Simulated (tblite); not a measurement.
# Molecular dynamics, with input and output: C$_{2}$H$_{6}$S$_{2}$ (part 1 of 2)

C$_{2}$H$_{6}$S$_{2}$ (dimethyl disulfide), SMILES CSSC, computed with GFN2-xTB Langevin dynamics, gas phase (tblite 0.8.0).

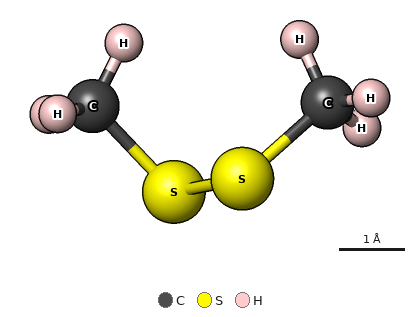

**Figure 1.** The input geometry (ball-and-stick view, seen at a tilt). Bond lengths as drawn: C–H 1.08 to 1.09 Å, C–S 1.83 Å and S–S 2.03 Å.

Summary

```csv
quantity,value
outcome,finished
mean temperature over the second half,378 K
trajectory,"25 frames kept, 12600 fs"
hardware,"1 CPU thread, shared host"
wall time,27 s
peak memory,0.36 GiB
```

Input file
```
{"job": {"dt": 1.5, "steps": 8000, "equilibration": 400, "friction": 0.005, "h_mass": 4.0, "temperature": 400, "xc": "GFN2-xTB", "basis": "xTB", "kind": "md"}, "charge": 0, "multiplicity": 1}
C     -1.849472    -0.235899     0.494075
S     -0.384734    -0.654405     1.501292
S      0.888038     0.864816     1.076386
C      1.807880     0.219224    -0.363199
H     -2.171618     0.771853     0.734671
H     -1.608598    -0.324105    -0.560851
H     -2.617100    -0.952956     0.763370
H      2.585225     0.944786    -0.575751
H      1.140775     0.125103    -1.214507
H      2.245134    -0.739799    -0.106117
```

The first line tells a small driver script what to run in tblite; the rest is the geometry in Å.

Run as:
```bash
OMP_NUM_THREADS=1 python <driver script> task.json out
```

What the program printed
```
t/fs     T/K   E - E0/eV
     0.0    420.0    -0.0000
   525.0    318.6     0.3847
  1050.0    293.9     0.6599
  1575.0    359.9     0.4893
  2100.0    389.4     0.5190
  2625.0    468.6     0.2866
  3150.0    404.0     0.4064
  3675.0    340.5     0.2971
  4200.0    358.0     0.3798
  4725.0    295.5     0.3244
  5250.0    413.4     0.6629
  5775.0    304.0     0.3812
  6300.0    326.0     0.3353
  6825.0    415.9     0.2836
  7350.0    332.8     0.4737
  7875.0    559.1     0.4702
  8400.0    583.3     0.4506
  8925.0    308.3     0.6695
  9450.0    292.4     0.2487
  9975.0    201.1     0.6581
 10500.0    308.2     0.3497
 11025.0    387.9     0.2760
 11550.0    315.5     0.2819
 12075.0    541.4     0.4062
 12600.0    340.1     0.4401
```

Trajectory as extended XYZ (Å, eV, eV/Å), 25 frames, from step=0 to step=8400
```
10
Properties=species:S:1:pos:R:3:forces:R:3 step=0 time_fs=0.0 energy=-376.53742 temperature=420.0
C    -1.8495   -0.2359    0.4941   -0.0020   0.0020  -0.0010
S    -0.3847   -0.6544    1.5013    0.0000   0.0010   0.0000
S     0.8880    0.8648    1.0764    0.0010  -0.0010  -0.0010
C     1.8079    0.2192   -0.3632   -0.0010   0.0000   0.0000
H    -2.1716    0.7719    0.7347    0.0000  -0.0030   0.0010
H    -1.6086   -0.3241   -0.5609    0.0000   0.0010   0.0010
H    -2.6171   -0.9530    0.7634    0.0020   0.0000  -0.0010
H     2.5852    0.9448   -0.5758   -0.0010   0.0000   0.0000
H     1.1408    0.1251   -1.2145    0.0000   0.0000   0.0010
H     2.2451   -0.7398   -0.1061    0.0020   0.0000   0.0000
10
Properties=species:S:1:pos:R:3:forces:R:3 step=350 time_fs=525.0 energy=-376.15269 temperature=318.6
C    -1.6269   -0.2893   -0.0463    0.4070  -0.4460  -0.4880
S    -0.4489    0.0000    1.3003   -0.1750   0.5110  -0.2280
S     0.6198    1.4265    0.2755    0.6560  -0.4950  -0.1800
C     2.1679    0.4007    0.1523    0.8890   1.8180   0.2450
H    -2.1122   -1.2243    0.1617   -0.6670  -0.1070   0.3480
H    -2.2886    0.5740   -0.1391    0.0870  -0.4150  -0.0640
H    -1.0505   -0.5008   -0.9590   -0.1750   0.5140   0.1650
H     2.2418    0.1573    1.1905    0.7240  -0.3180   0.5430
H     3.0488    1.0549   -0.1639   -1.3500  -0.8460   0.3400
H     2.1244   -0.5031   -0.4096   -0.3960  -0.2160  -0.6790
10
Properties=species:S:1:pos:R:3:forces:R:3 step=700 time_fs=1050.0 energy=-375.87748 temperature=293.9
C    -2.2369   -0.1516   -0.9406    1.2040  -0.7950  -0.4870
S    -1.3746   -0.0839    0.6861   -1.7030   0.0810   0.9530
S     0.5616    0.3253    0.5185    1.7110   0.0230   0.3160
C     1.3786   -0.8728    1.7189    1.3250  -0.2660  -1.0240
H    -2.7758   -1.1238   -0.8463   -0.0630   1.1430  -0.4200
H    -2.8264    0.7738   -1.1436    0.4700  -1.0780   0.3170
H    -1.3959   -0.2907   -1.6686   -0.9670   0.2660   0.2990
H     2.0125   -0.3372    2.4846   -1.0860  -0.5070  -0.9660
H     2.0269   -1.5593    1.1104   -0.1530   0.9440   0.3270
H     0.6643   -1.5636    2.1041   -0.7380   0.1890   0.6850
10
Properties=species:S:1:pos:R:3:forces:R:3 step=1050 time_fs=1575.0 energy=-376.04814 temperature=359.9
C    -2.8247   -1.5677    0.2460   -0.9840   0.8040  -0.9740
S    -1.5492   -0.7265    1.1615    0.9080  -0.2580   0.0950
S     0.0617   -1.0170   -0.1346    0.4360   0.1650   0.2390
C     1.3462   -1.3679    1.1443   -0.8710  -0.0600   0.8000
H    -3.1268   -0.8145   -0.5179    0.0450  -0.9490   0.1410
H    -2.7089   -2.5664   -0.1392    1.0510  -0.0480  -0.4040
H    -3.6436   -1.7122    0.9058   -0.8380   0.3710   0.9070
H     0.8209   -2.1342    1.7772    1.0640   0.6260  -0.4050
H     1.5155   -0.4391    1.7083   -0.2710  -0.3380  -0.0660
H     2.3229   -1.6631    0.7661   -0.5400  -0.3130  -0.3320
10
Properties=species:S:1:pos:R:3:forces:R:3 step=1400 time_fs=2100.0 energy=-376.01843 temperature=389.4
C    -3.0939   -1.6846    0.1424   -1.3730   1.1600   1.6300
S    -2.6008    0.0144   -0.3641   -0.0160   0.0070   0.5110
S    -0.6206    0.1340    0.0416    0.0720  -0.3230  -0.2980
C    -0.2414    0.1846    1.8285   -0.4830  -4.0080  -0.5610
H    -4.1735   -1.6832   -0.1791    1.2510  -0.5000   0.3220
H    -2.4548   -2.4076   -0.2761    0.3410  -0.7420  -0.7630
H    -3.0271   -1.7757    1.2776   -0.2360   0.2380  -1.3720
H    -0.7754   -0.5401    2.4843   -0.3030   0.4160  -0.7800
H    -0.3122    1.0986    2.2173   -0.1430   3.4950   1.2790
H     0.7435   -0.2324    1.8177    0.8910   0.2570   0.0320
10
Properties=species:S:1:pos:R:3:forces:R:3 step=1750 time_fs=2625.0 energy=-376.25085 temperature=468.6
C    -3.6792   -0.8512    0.5797    1.3370  -1.4760  -1.8110
S    -3.6705    0.8794    0.1082   -0.0160   0.7410   0.0640
S    -1.8080    1.2577   -0.6085    0.1210   0.1670  -0.0740
C    -0.8398    2.1248    0.7000   -0.1440  -0.8450  -0.3890
H    -4.6185   -1.0613    1.0094   -0.9100  -0.0580   0.5950
H    -3.6246   -1.4968   -0.4029    0.2340   1.0470   1.8250
H    -2.8546   -1.0724    1.2818   -0.4570   0.0000  -0.5370
H    -0.5325    1.4157    1.4217    0.1390  -0.9160   0.8200
H    -1.3593    2.8992    1.1913   -0.7320   0.8640   0.1190
H     0.0549    2.4634    0.2352    0.4280   0.4760  -0.6120
10
Properties=species:S:1:pos:R:3:forces:R:3 step=2100 time_fs=3150.0 energy=-376.13106 temperature=404.0
C    -3.8447   -0.3895    1.3622   -1.7440  -1.3350  -0.5810
S    -3.7646    1.1231    0.3371   -0.8590   0.1980   0.4500
S    -1.9088    1.3520   -0.3585   -0.2810  -1.2330  -1.6100
C    -0.9307    2.1630    0.8521    0.9980   0.3130   0.5610
H    -4.8531   -0.4705    1.9183    1.6400   0.4190  -1.0160
H    -3.6896   -1.3095    0.7595   -0.5230   0.6120  -0.0860
H    -3.0382   -0.4154    2.0170    1.1340   0.3970   1.4830
H    -0.3108    1.4857    1.4075    0.1190  -0.7050   0.3880
H    -1.5892    2.6598    1.5264   -0.1540   0.7990   0.3390
H    -0.2182    2.7765    0.3084   -0.3310   0.5350   0.0710
10
Properties=species:S:1:pos:R:3:forces:R:3 step=2450 time_fs=3675.0 energy=-376.24031 temperature=340.5
C    -3.2394   -0.8995    0.6615   -0.4010  -1.7330  -0.8240
S    -3.3995    0.7209   -0.1069   -0.2590   0.5340   0.3200
S    -1.5479    1.3139   -0.5399    0.7770   0.7470   0.4920
C    -1.0013    2.3705    0.9291    0.1120   0.9290  -0.9310
H    -3.4770   -1.6111   -0.1765   -0.0930   0.3780   0.9390
H    -2.2933   -1.2336    1.0417    0.7900   0.5980  -0.0610
H    -3.9181   -1.0214    1.4971   -0.4390   0.2130  -0.2090
H    -0.5706    1.7207    1.6551    0.0250  -0.3970   0.5260
H    -1.8444    2.9645    1.3188    0.3640  -0.5120  -0.2640
H    -0.1956    3.0775    0.5918   -0.8770  -0.7570   0.0130
10
Properties=species:S:1:pos:R:3:forces:R:3 step=2800 time_fs=4200.0 energy=-376.15761 temperature=358.0
C    -1.6348   -1.0584   -0.0412    1.4950   1.7680   0.6890
S    -2.2285    0.6448    0.4371   -0.2180  -0.3640   0.2470
S    -0.5738    1.7776    0.3855    0.7320   0.3940   0.5350
C     0.1412    2.0418    2.1234   -0.8310  -0.0590  -0.4940
H    -1.0830   -1.4526    0.7940    0.0390  -0.2670   0.4350
H    -2.4808   -1.6327   -0.2442   -0.9550  -0.6840  -0.6390
H    -0.9090   -0.8554   -0.8228   -0.4020  -0.4360  -0.4080
H     0.4293    1.0813    2.5672    0.5110   0.6450  -0.4110
H    -0.6190    2.4727    2.7380   -0.9970  -0.0690   0.3360
H     0.8149    2.8957    2.0375    0.6280  -0.9290  -0.2880
10
Properties=species:S:1:pos:R:3:forces:R:3 step=3150 time_fs=4725.0 energy=-376.21298 temperature=295.5
C    -0.0879   -1.0356    0.0117    0.3420  -0.7500   0.8890
S    -0.9878   -0.7814    1.6224    0.2590   0.4710  -0.6710
S    -1.0653    1.2543    1.5126   -0.5220   0.0720   0.0390
C     0.5466    1.9264    2.0752    0.6770  -0.8610  -0.1090
H     0.8646   -0.5103    0.2025   -0.3680  -0.4590  -0.5810
H     0.0474   -2.1427   -0.0386    0.0270   1.0080  -0.1980
H    -0.6321   -0.6389   -0.8465    0.0810  -0.1160   0.3850
H     0.8836    2.6150    1.2378   -0.1290  -0.9260   1.3330
H     1.2137    1.0077    2.2557   -0.6730   1.6100  -0.4320
H     0.3611    2.4282    3.0393    0.3050  -0.0490  -0.6550
10
Properties=species:S:1:pos:R:3:forces:R:3 step=3500 time_fs=5250.0 energy=-375.87453 temperature=413.4
C     0.2265   -1.7405   -0.4780    1.0230  -1.2340  -2.3110
S    -0.6423   -1.6441    1.0435   -0.4430   0.3770   1.0350
S    -1.3453    0.3135    1.1930    1.2230  -0.6840  -0.2470
C     0.2300    1.0459    1.8116   -0.3350   0.7980  -2.8800
H     1.0793   -1.1278   -0.7399    0.1260   0.6700   0.8750
H     0.5988   -2.7563   -0.7217   -0.0750   0.0000   1.1800
H    -0.4290   -1.6620   -1.3134   -1.1470   0.7060  -0.5820
H     1.1334    0.8277    1.2339   -0.5080  -0.3730  -0.0420
H     0.3383    0.8661    2.7889    0.4900  -1.4690   3.5340
H     0.1068    2.0993    1.8000   -0.3550   1.2090  -0.5610
10
Properties=species:S:1:pos:R:3:forces:R:3 step=3850 time_fs=5775.0 energy=-376.15625 temperature=304.0
C    -0.8083   -2.1077   -0.9952    0.9440  -0.9530  -1.3950
S    -1.8457   -1.9914    0.4252   -0.1910   0.6490   1.0070
S    -1.8385    0.0590    0.6453   -1.4040  -0.4180  -1.1350
C    -0.4665    0.3646    1.6924    1.1840   0.7130   0.0710
H    -1.3664   -1.7047   -1.8337    0.4020   1.0360  -0.0780
H     0.2684   -1.7312   -0.8614   -1.7570  -0.5870  -0.2580
H    -0.8748   -3.1671   -1.3060    0.7970   0.0760   0.6220
H     0.5053    0.3263    1.1612   -0.5230  -0.0600   0.2780
H    -0.5318   -0.3581    2.4719    0.3220  -0.3030   0.7350
H    -0.6387    1.3778    2.0598    0.2260  -0.1520   0.1510
10
Properties=species:S:1:pos:R:3:forces:R:3 step=4200 time_fs=6300.0 energy=-376.20207 temperature=326.0
C     0.6423   -1.6377   -0.6921    0.2290  -1.5780   1.2700
S    -1.0121   -1.7959    0.2350    0.8790   0.4230  -0.7100
S    -1.4455    0.0839    0.8543    0.2260  -0.2000  -0.3920
C    -0.6842    0.1071    2.4913   -0.4710   1.9310   0.9540
H     1.2440   -0.7705   -0.4640   -0.3640   0.2140   0.3560
H     1.1718   -2.5573   -0.3006   -0.3920   0.9930  -0.5350
H     0.5406   -1.7253   -1.7536   -0.4530  -0.0280  -0.3650
H     0.2229   -0.4167    2.6000    0.8560  -0.9370  -0.3730
H    -1.4240   -0.2871    3.2045    0.3650   0.4530  -0.1160
H    -0.3825    1.1921    2.6948   -0.8750  -1.2730  -0.0890
10
Properties=species:S:1:pos:R:3:forces:R:3 step=4550 time_fs=6825.0 energy=-376.25381 temperature=415.9
C    -0.3956   -3.1952   -1.3168   -0.1220   1.0100  -0.3230
S    -1.8672   -2.7200   -0.3155   -0.6200  -1.2310  -0.4360
S    -1.6956   -0.7877    0.1290    0.1700   0.5370  -0.3920
C    -0.9361   -0.9374    1.7659   -0.2130  -3.1120  -0.2170
H     0.4276   -2.8593   -0.7135    0.5820  -0.0840  -0.0900
H    -0.3347   -4.2387   -1.5578   -0.2960  -0.3920   0.4460
H    -0.4388   -2.6641   -2.2708    0.0520   0.1340   0.2270
H    -0.0952   -1.7045    1.6578   -1.1120   0.9290   0.3970
H    -1.7435   -1.3108    2.4415    0.9220   0.3340  -0.2990
H    -0.5373   -0.0309    2.0398    0.6360   1.8760   0.6850
```

Hardware: one thread of Arm Neoverse V2. The machine was shared with other jobs.
